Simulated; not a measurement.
# I on the S site in MgS: how the atoms around it move

I on the S site in MgS, a crystal with space group F4̄3m: neutral, in a supercell of 72 atoms whose total spin moment was set to 1 μB. The atoms were relaxed with LDA.

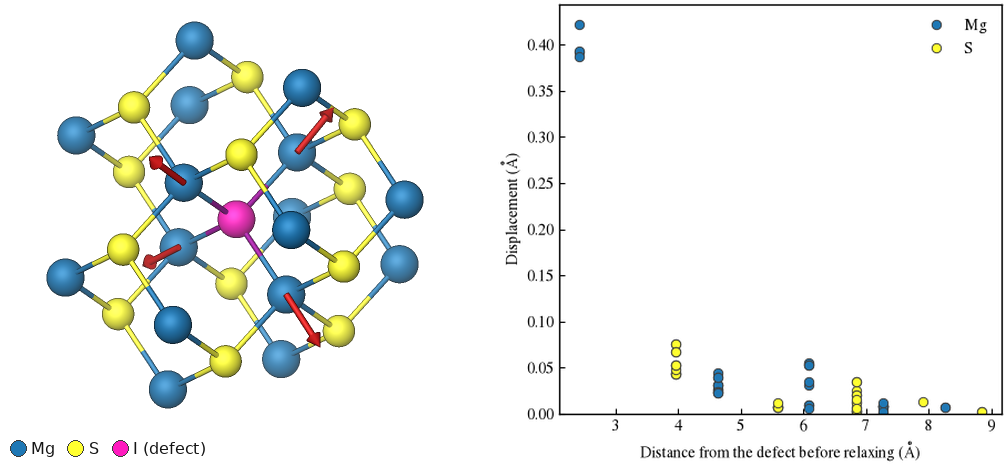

Left: the surroundings of the defect before relaxing, with arrows 4 times as long as the displacements. Right: how far each other atom moves.

The nearest neighbours of the I atom are four Mg. Their distance from it grows from 2.42 to 2.82 Å on average. The largest displacement of another atom is 0.42 Å; beyond 5.9 Å, half the shortest distance between a defect and its periodic image, no atom moves by more than 0.06 Å.

Run time: 4.7 min on 4 threads of Arm Neoverse V2, shared host (relaxation of atoms, LDA, spin-polarised, Mg36S35I, 72 atoms, k-mesh 1×1×1, cutoff 420 eV).
